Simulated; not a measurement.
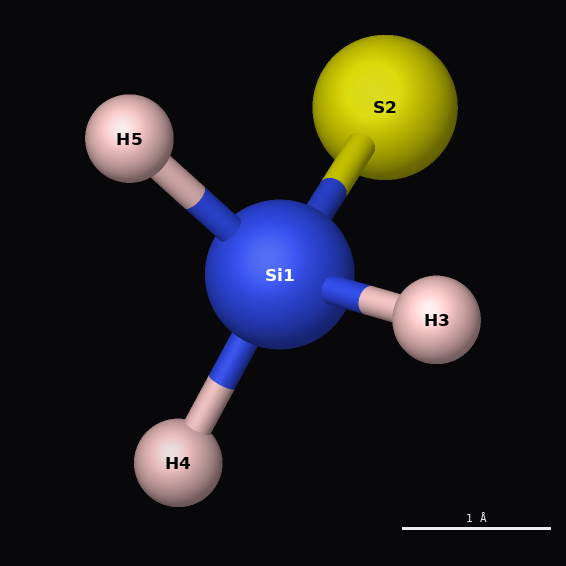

The atoms are numbered. The species is neutral and a spin doublet. The computed structure is the end point of a PBE-D4/def2-SVP optimisation. No frequency run is at hand to confirm it as a minimum.

List the bonds and their lengths.

| bond | length (Å) | order |
| --- | --- | --- |
| Si1–S2 | 2.133 | single |
| Si1–H3 | 1.506 | single |
| Si1–H4 | 1.506 | single |
| Si1–H5 | 1.513 | single |

The run behind this (5 atoms in its input) needed 28 s (wall time) on 2 threads (processor not recorded). The program was a development build.
